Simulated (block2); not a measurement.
# DMRG/STO-6G run of SiH2F2 (SMILES F[SiH2]F)

Aim: the vertical electron affinity of SiH2F2 at DMRG/STO-6G, from 2 runs. Input form: a Python script.

Program for the calculation: block2 0.5.4.

4 further runs of the same task are left out: 2 that didn't finish, 2 set aside as unsound or not needed.

**1. The system as given**

SiH2F2: 5 atoms, total charge 0, spin state singlet. SMILES: `F[SiH2]F`. The shape is that of a PBE0-D4/def2-TZVP optimisation.

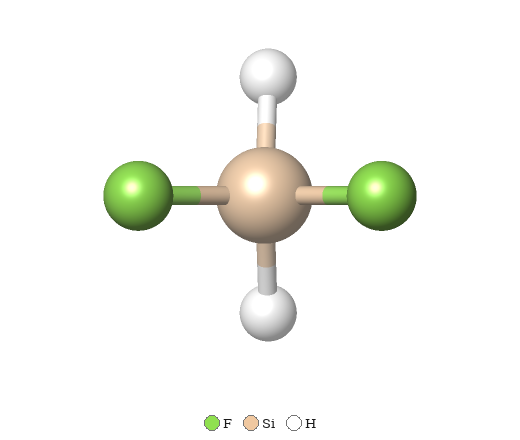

The structure, seen from a chosen angle (fluorine green, silicon light orange, hydrogen white).

**2. The energy at DMRG/STO-6G**

Input file block2_dmrg.py:

```python
import numpy as np
from pyscf import cc, dft, gto, mcscf, mp, scf
from pyblock2._pyscf.ao2mo import integrals as itg
from pyblock2.driver.core import DMRGDriver, SymmetryTypes

geom = [
    ("F", (-1.079010, 0.538200, 0.980720)),
    ("Si", (-0.005220, -0.000540, -0.054090)),
    ("F", (1.247630, -0.520590, 0.766910)),
    ("H", (-0.590470, -1.138740, -0.786300)),
    ("H", (0.427070, 1.121680, -0.907250)),
]
mol = gto.M(
    atom=geom,
    basis="sto-6g",
    verbose=3,
    max_memory=2000,
)
print("basis functions = %d" % (mol.nao))
mf = scf.RHF(mol)
mf.conv_tol = 1e-10
mf.max_cycle = 200
mf.kernel()
if not mf.converged:
    mf = mf.newton().run(mf.mo_coeff, mf.mo_occ)
print(f"E(HF) = {mf.e_tot:.10f}")
ref = mf
pt = mp.MP2(ref, frozen=7).run()
mycc = cc.CCSD(ref, frozen=7)
mycc.max_cycle = 150
mycc.kernel()
print("E(MP2) = %.10f" % (pt.e_tot))
if mycc.converged:
    print(f"E(CCSD) = {mycc.e_tot:.10f}")
    print("E(CCSD(T)) = %.10f" % (mycc.e_tot + mycc.ccsd_t()))
    print(f"T1 diagnostic = {mycc.get_t1_diagnostic():.4f}")
ks = dft.RKS(mol, xc="blyp").set(conv_tol=1e-9, verbose=3).run()
if ks.converged:
    print("E(BLYP) = %.8f" % (ks.e_tot))
ks = dft.RKS(mol, xc="m062x").set(conv_tol=1e-9, verbose=3).run()
if ks.converged:
    print("E(M06-2X) = %.8f" % (ks.e_tot))
ks = dft.RKS(mol, xc="lda,vwn5").set(conv_tol=1e-9, verbose=3).run()
if ks.converged:
    print(f"E(SVWN5) = {ks.e_tot:.8f}")
ks = dft.RKS(mol, xc="pbe").set(conv_tol=1e-9, verbose=3).run()
if ks.converged:
    print(f"E(PBE) = {ks.e_tot:.8f}")
ks = dft.RKS(mol, xc="tpss").set(conv_tol=1e-9, verbose=3).run()
if ks.converged:
    print(f"E(TPSS) = {ks.e_tot:.8f}")
ncas, n_elec, spin, ecore, h1e, g2e, orb_sym = itg.get_rhf_integrals(mf, ncore=7, ncas=14, pg_symm=False, g2e_symm=1)
dmrg = DMRGDriver(scratch="./tmp", symm_type=SymmetryTypes.SU2, stack_mem=1500 << 20, n_threads=1)
idx = dmrg.orbital_reordering(h1e, g2e, method="gaopt")
print("orbital order:", idx.tolist())
h1e = h1e[np.ix_(idx, idx)]
g2e = g2e[np.ix_(idx, idx, idx, idx)]
orb_sym = np.array(orb_sym)[idx]
dmrg.initialize_system(n_sites=ncas, n_elec=n_elec, spin=spin, orb_sym=orb_sym)
mpo = dmrg.get_qc_mpo(h1e=h1e, g2e=g2e, ecore=ecore, iprint=1)
occs = np.array([1.7] * 10 + [0.3] * 4)[idx]
psi = dmrg.get_random_mps(tag="GS", bond_dim=75, nroots=1, occs=occs)
bond_dims = [75] * 2 + [100] * 2
noises = [0.0001] * 2 + [1e-05] * 2 + [0]
thrds = [1e-07] * 4
e = dmrg.dmrg(mpo, psi, n_sweeps=10, tol=1e-07, bond_dims=bond_dims, noises=noises, thrds=thrds, iprint=1)
ms, dws, es = dmrg.get_dmrg_results()
print("discarded weight = %.3e" % (dws[-1]))
print("final energy = %.10f" % (e))
dm1 = dmrg.get_1pdm(psi)
print("occupation numbers =", np.round(np.linalg.eigvalsh(dm1)[::-1], 5).tolist())
c_act = mf.mo_coeff[:, 7:21][:, idx]
dm_ao = c_act @ dm1 @ c_act.T + 2 * mf.mo_coeff[:, :7] @ mf.mo_coeff[:, :7].T
print("dipole moment (debye) =", np.round(scf.hf.dip_moment(mol, dm_ao, verbose=0), 4).tolist())
print("max block entropy = %.4f" % (max(dmrg.get_bipartite_entanglement(psi))))
csf, coef = dmrg.get_csf_coefficients(psi, cutoff=0.05, iprint=1)
print("c0^2 = %.4f" % (np.max(np.abs(coef)) ** 2))
ci = mcscf.CASCI(mf, 14, (10, 10))
ci.fix_spin_(ss=0)
ci.fcisolver.conv_tol = 1e-10
ci.fcisolver.max_cycle = 200
ci.kernel()
print(f"exact diagonalisation = {ci.e_tot:.10f}")
```

On the command line:

```
python block2_dmrg.py
```

Output:

```text
basis functions = 21
converged SCF energy = -487.014812140992
E(HF) = -487.0148121410
E(RMP2) = -487.07964987353  E_corr = -0.0648377325379153
E(SCS-RMP2) = -487.085743007165  E_corr = -0.0709308661728204
E(CCSD) = -487.0994206564501  E_corr = -0.08460851545799311
E(MP2) = -487.0796498735
E(CCSD) = -487.0994206565
CCSD(T) correction = -0.0033332372362171
E(CCSD(T)) = -487.1027538937
T1 diagnostic = 0.0096
converged SCF energy = -488.220666937574
E(BLYP) = -488.22066694
converged SCF energy = -488.22090483829
E(M06-2X) = -488.22090484
converged SCF energy = -485.766810515212
E(SVWN5) = -485.76681052
converged SCF energy = -487.945861780777
E(PBE) = -487.94586178
converged SCF energy = -488.35773781278
E(TPSS) = -488.35773781
orbital order: [13, 10, 9, 3, 6, 11, 2, 8, 5, 1, 0, 12, 4, 7]
integral symmetrize error =  0.0
integral cutoff error =  0.0
mpo terms =      22200

Build MPO | Nsites =    14 | Nterms =      22200 | Algorithm = FastBIP | Cutoff = 1.00e-20
 Site =     0 /    14 .. Mmpo =    14 DW = 0.00e+00 NNZ =       14 SPT = 0.0000 Tmvc = 0.001 T = 0.004
 Site =     1 /    14 .. Mmpo =    50 DW = 0.00e+00 NNZ =       56 SPT = 0.9200 Tmvc = 0.001 T = 0.005
 Site =     2 /    14 .. Mmpo =    72 DW = 0.00e+00 NNZ =      773 SPT = 0.7853 Tmvc = 0.002 T = 0.006
 Site =     3 /    14 .. Mmpo =   102 DW = 0.00e+00 NNZ =      879 SPT = 0.8803 Tmvc = 0.002 T = 0.007
 Site =     4 /    14 .. Mmpo =   140 DW = 0.00e+00 NNZ =     1299 SPT = 0.9090 Tmvc = 0.002 T = 0.008
 Site =     5 /    14 .. Mmpo =   186 DW = 0.00e+00 NNZ =     1731 SPT = 0.9335 Tmvc = 0.002 T = 0.009
 Site =     6 /    14 .. Mmpo =   240 DW = 0.00e+00 NNZ =     2142 SPT = 0.9520 Tmvc = 0.002 T = 0.009
 Site =     7 /    14 .. Mmpo =   186 DW = 0.00e+00 NNZ =     9807 SPT = 0.7803 Tmvc = 0.002 T = 0.016
 Site =     8 /    14 .. Mmpo =   140 DW = 0.00e+00 NNZ =     1733 SPT = 0.9334 Tmvc = 0.001 T = 0.005
 Site =     9 /    14 .. Mmpo =   102 DW = 0.00e+00 NNZ =     1298 SPT = 0.9091 Tmvc = 0.001 T = 0.004
 Site =    10 /    14 .. Mmpo =    72 DW = 0.00e+00 NNZ =      877 SPT = 0.8806 Tmvc = 0.000 T = 0.003
 Site =    11 /    14 .. Mmpo =    50 DW = 0.00e+00 NNZ =      505 SPT = 0.8597 Tmvc = 0.000 T = 0.002
 Site =    12 /    14 .. Mmpo =    14 DW = 0.00e+00 NNZ =      250 SPT = 0.6429 Tmvc = 0.000 T = 0.001
 Site =    13 /    14 .. Mmpo =     1 DW = 0.00e+00 NNZ =       14 SPT = 0.0000 Tmvc = 0.000 T = 0.000
Ttotal =      0.079 Tmvc-total = 0.017 MPO bond dimension =   240 MaxDW = 0.00e+00
NNZ =        21378 SIZE =       193236 SPT = 0.8894

Rank =     0 Ttotal =      0.081 MPO method = FastBipartite bond dimension =     240 NNZ =        21378 SIZE =       193236 SPT = 0.8894

Sweep =    0 | Direction =  forward | Bond dimension =   75 | Noise =  1.00e-04 | Dav threshold =  1.00e-07
Time elapsed =      2.467 | E =    -487.1010836031 | DW = 8.75936e-07

Sweep =    1 | Direction = backward | Bond dimension =   75 | Noise =  1.00e-04 | Dav threshold =  1.00e-07
Time elapsed =      4.324 | E =    -487.1031437041 | DE = -2.06e-03 | DW = 6.63026e-06

Sweep =    2 | Direction =  forward | Bond dimension =  100 | Noise =  1.00e-05 | Dav threshold =  1.00e-07
Time elapsed =      6.672 | E =    -487.1033447975 | DE = -2.01e-04 | DW = 2.44657e-06

Sweep =    3 | Direction = backward | Bond dimension =  100 | Noise =  1.00e-05 | Dav threshold =  1.00e-07
Time elapsed =      9.233 | E =    -487.1033616140 | DE = -1.68e-05 | DW = 2.72003e-06

Sweep =    4 | Direction =  forward | Bond dimension =  100 | Noise =  0.00e+00 | Dav threshold =  1.00e-08
Time elapsed =     11.777 | E =    -487.1033623750 | DE = -7.61e-07 | DW = 2.53183e-06

Sweep =    5 | Direction = backward | Bond dimension =  100 | Noise =  0.00e+00 | Dav threshold =  1.00e-08
Time elapsed =     14.260 | E =    -487.1033630233 | DE = -6.48e-07 | DW = 2.50365e-06

Sweep =    6 | Direction =  forward | Bond dimension =  100 | Noise =  0.00e+00 | Dav threshold =  1.00e-08
Time elapsed =     16.780 | E =    -487.1033630263 | DE = -3.01e-09 | DW = 2.50419e-06

discarded weight = 2.504e-06
final energy = -487.1033630263
occupation numbers = [1.99971, 1.99968, 1.99615, 1.99605, 1.99492, 1.99456, 1.98572, 1.97188, 1.97043, 1.97038, 0.04077, 0.02709, 0.02638, 0.02627]
dipole moment (debye) = [-0.0913, -0.0095, -0.9464]
max block entropy = 0.2946
mps center changed (temporarily)
DTRIE T =      0.002
Number of CSF =          4 (cutoff =      0.05)
Sum of weights of included CSF =    0.948124076823728

CSF          0 00222022222022  =    0.968878338268896
CSF          1 +-+2202-222022  =   -0.057975974182258
CSF          2 00222+2-222+2-  =   -0.056515327131077
CSF          3 02022022222022  =   -0.053325853710146
c0^2 = 0.9387
CASCI E = -487.103385176897  E(CI) = -89.7911689798770  S^2 = 0.0000000
exact diagonalisation = -487.1033851769
```

Run time: 72 s. Hardware: 1 thread of Arm Neoverse V1, shared host; peak memory 0.47 GiB.

**3. The doublet anion: the energy at DMRG/STO-6G**

Input file job.py:

```python
import numpy as np
from pyscf import cc, dft, gto, lo, mcscf, mp, scf
from pyblock2._pyscf.ao2mo import integrals as itg
from pyblock2.driver.core import DMRGDriver, SymmetryTypes

mol = gto.M(atom="""
F     -1.079010     0.538200     0.980720
Si    -0.005220    -0.000540    -0.054090
F      1.247630    -0.520590     0.766910
H     -0.590470    -1.138740    -0.786300
H      0.427070     1.121680    -0.907250
""", basis="sto-6g", charge=-1, spin=1, verbose=3, max_memory=2000)
print("basis functions               : %d" % (mol.nao))
mf = scf.ROHF(mol)
mf.conv_tol = 1e-10
mf.max_cycle = 200
mf.kernel()
if not mf.converged:
    mf = mf.newton().run(mf.mo_coeff, mf.mo_occ)
print("E(HF)                         : %.10f" % (mf.e_tot))
ref = scf.UHF(mol).run(mf.make_rdm1(), conv_tol=1e-10)
pt = mp.MP2(ref, frozen=7).run()
mycc = cc.CCSD(ref, frozen=7)
mycc.max_cycle = 150
mycc.kernel()
print(f"E(MP2)                        : {pt.e_tot:.10f}")
if mycc.converged:
    print("CCSD total energy             : %.10f" % (mycc.e_tot))
    print(f"CCSD(T) total energy          : {mycc.e_tot + mycc.ccsd_t():.10f}")
ks = dft.UKS(mol, xc="blyp").set(conv_tol=1e-9, verbose=3).run(mf.make_rdm1())
if ks.converged:
    print("E(BLYP)                       : %.8f" % (ks.e_tot))
ks = dft.UKS(mol, xc="m062x").set(conv_tol=1e-9, verbose=3).run(mf.make_rdm1())
if ks.converged:
    print(f"E(M06-2X)                     : {ks.e_tot:.8f}")
ks = dft.UKS(mol, xc="lda,vwn5").set(conv_tol=1e-9, verbose=3).run(mf.make_rdm1())
if ks.converged:
    print(f"E(SVWN5)                      : {ks.e_tot:.8f}")
ks = dft.UKS(mol, xc="pbe").set(conv_tol=1e-9, verbose=3).run(mf.make_rdm1())
if ks.converged:
    print(f"E(PBE)                        : {ks.e_tot:.8f}")
ks = dft.UKS(mol, xc="tpss").set(conv_tol=1e-9, verbose=3).run(mf.make_rdm1())
if ks.converged:
    print(f"E(TPSS)                       : {ks.e_tot:.8f}")
mo = mf.mo_coeff.copy()
for a, b in ((7, 17), (18, 21)):
    if b - a > 1:
        mo[:, a:b] = lo.Boys(mol, mo[:, a:b]).kernel()
mf.mo_coeff = mo
ncas, n_elec, spin, ecore, h1e, g2e, orb_sym = itg.get_rhf_integrals(mf, ncore=7, ncas=14, pg_symm=False, g2e_symm=1)
dmrg = DMRGDriver(scratch="./tmp", symm_type=SymmetryTypes.SU2, stack_mem=1500 << 20, n_threads=1)
idx = dmrg.orbital_reordering(h1e, g2e, method="fiedler")
print("orbital order:", idx.tolist())
h1e = h1e[np.ix_(idx, idx)]
g2e = g2e[np.ix_(idx, idx, idx, idx)]
orb_sym = np.array(orb_sym)[idx]
dmrg.initialize_system(n_sites=ncas, n_elec=n_elec, spin=spin, orb_sym=orb_sym)
mpo = dmrg.get_qc_mpo(h1e=h1e, g2e=g2e, ecore=ecore, iprint=0)
occs = np.array([1.8] * 10 + [1.0] * 1 + [0.2] * 3)[idx]
psi = dmrg.get_random_mps(tag="GS", bond_dim=100, nroots=1, occs=occs)
bond_dims = [100] * 4 + [150] * 2 + [200] * 4
noises = [0.0001] * 4 + [0.0001] * 2 + [1e-05] * 4 + [0]
thrds = [1e-09] * 10
e = dmrg.dmrg(mpo, psi, n_sweeps=16, tol=1e-06, bond_dims=bond_dims, noises=noises, thrds=thrds, iprint=2)
ms, dws, es = dmrg.get_dmrg_results()
print("max discarded weight          : %.3e" % (dws[-1]))
print(f"E(final)                      : {e:.10f}")
dm1 = dmrg.get_1pdm(psi)
print("NOONs                         :", np.round(np.linalg.eigvalsh(dm1)[::-1], 5).tolist())
c_act = mf.mo_coeff[:, 7:21][:, idx]
dm_ao = c_act @ dm1 @ c_act.T + 2 * mf.mo_coeff[:, :7] @ mf.mo_coeff[:, :7].T
print("dipole / D                    :", np.round(scf.hf.dip_moment(mol, dm_ao, verbose=0), 4).tolist())
print(f"largest bipartite entropy     : {max(dmrg.get_bipartite_entanglement(psi)):.4f}")
csf, coef = dmrg.get_csf_coefficients(psi, cutoff=0.05, iprint=1)
print("c0^2                          : %.4f" % (np.max(np.abs(coef)) ** 2))
ci = mcscf.CASCI(mf, 14, (11, 10))
ci.fix_spin_(ss=0.75)
ci.fcisolver.conv_tol = 1e-10
ci.fcisolver.max_cycle = 200
ci.kernel()
print(f"exact diagonalisation         : {ci.e_tot:.10f}")
```

On the command line:

```
python job.py
```

Output:

```text
basis functions               : 21
[... 10 lines left out ...]
converged SCF energy = -487.817498284433  <S^2> = 0.7515334  2S+1 = 2.0015328
[... 52 lines left out ...]
 <-- Site =    9-  10 .. Mmps =   79 Ndav =  10 E =   -486.6245594120 Error = 0.00e+00 FLOPS = 2.89e+09 Tdav = 0.04 T = 0.10
[... 29 lines left out ...]
 --> Site =   11-  12 .. Mmps =  100 Ndav =   2 E =   -486.6308626167 Error = 3.64e-19 FLOPS = 1.30e+09 Tdav = 0.00 T = 0.04
[... 38 lines left out ...]
 --> Site =    6-   7 .. Mmps =  150 Ndav =   6 E =   -486.6309114738 Error = 1.41e-06 FLOPS = 3.95e+09 Tdav = 0.50 T = 1.19
[... 38 lines left out ...]
 --> Site =    1-   2 .. Mmps =   15 Ndav =   1 E =   -486.6309203975 Error = 0.00e+00 FLOPS = 1.23e+09 Tdav = 0.00 T = 0.06
[... 29 lines left out ...]
 <-- Site =    3-   4 .. Mmps =  200 Ndav =   2 E =   -486.6309304016 Error = 1.04e-09 FLOPS = 3.46e+09 Tdav = 0.06 T = 0.35
[... 38 lines left out ...]
 <-- Site =    8-   9 .. Mmps =  200 Ndav =   3 E =   -486.6309303910 Error = 7.34e-10 FLOPS = 3.92e+09 Tdav = 0.25 T = 0.57
[... 24 lines left out ...]
 --> Site =    7-   8 .. Mmps =  200 Ndav =   2 E =   -486.6309306972 Error = 1.72e-08 FLOPS = 4.06e+09 Tdav = 0.48 T = 1.86
 --> Site =    8-   9 .. Mmps =  200 Ndav =   1 E =   -486.6309306206 Error = 9.27e-17 FLOPS = 3.87e+09 Tdav = 0.09 T = 0.48
 --> Site =    9-  10 .. Mmps =  185 Ndav =   1 E =   -486.6309306206 Error = 8.80e-20 FLOPS = 3.39e+09 Tdav = 0.02 T = 0.28
 --> Site =   10-  11 .. Mmps =  103 Ndav =   1 E =   -486.6309306206 Error = 3.22e-20 FLOPS = 2.29e+09 Tdav = 0.01 T = 0.16
 --> Site =   11-  12 .. Mmps =   49 Ndav =   1 E =   -486.6309306206 Error = 1.44e-20 FLOPS = 1.08e+09 Tdav = 0.00 T = 0.05
 --> Site =   12-  13 .. Mmps =   15 Ndav =   1 E =   -486.6309306206 Error = 7.99e-21 FLOPS = 2.41e+08 Tdav = 0.00 T = 0.01
[... 8 lines left out ...]
max discarded weight          : 1.962e-07
E(final)                      : -486.6309312872
NOONs                         : [1.99984, 1.99976, 1.99631, 1.99622, 1.99554, 1.99438, 1.99312, 1.97722, 1.97481, 1.97062, 0.9874, 0.0413, 0.03725, 0.03624]
dipole / D                    : [0.0382, 0.0041, 0.3963]
largest bipartite entropy     : 0.3751
mps center changed (temporarily)
DTRIE T =      0.003
Number of CSF =          7 (cutoff =      0.05)
Sum of weights of included CSF =    0.946365214848644

CSF          0 22220-22002222  =    0.952671463283257
CSF          1 2222-022002222  =    0.101718293842443
CSF          2 222200220-2222  =    0.101701661282867
CSF          3 22220+-2-02222  =   -0.077020129603269
CSF          4 22220+2--02222  =    0.077019688725365
CSF          5 22220-22020222  =   -0.055804740610861
CSF          6 22202-22002222  =   -0.055804630581758
c0^2                          : 0.9076
CASCI E = -486.630932160121  E(CI) = -89.3215945258403  S^2 = 0.7500000
exact diagonalisation         : -486.6309321601
```

It took 1.7 min on 1 thread of Arm Neoverse V1, shared host; peak memory 0.49 GiB.

**4. What came out**

At DMRG/STO-6G, 7 core orbitals frozen:

| quantity | value |
| --- | --- |
| run 1, DMRG/STO-6G: total energy | -487.10336 Eh |
| run 1, DMRG/STO-6G: dipole moment (of the density that the program reports) | 0.95 D |
| run 1, DMRG/STO-6G: T1 diagnostic of the CCSD step | 0.010 |
| doublet anion: total energy | -486.63093 Eh |
| vertical electron affinity (to the doublet anion) | -12.856 eV |

What this shows: The anion lies 12.86 eV (296 kcal/mol) above the neutral: the electron isn't bound at this level, and such a value depends on the basis. Without diffuse functions anions come out too high. In a minimal basis such a difference can be off by several eV, whatever the method.
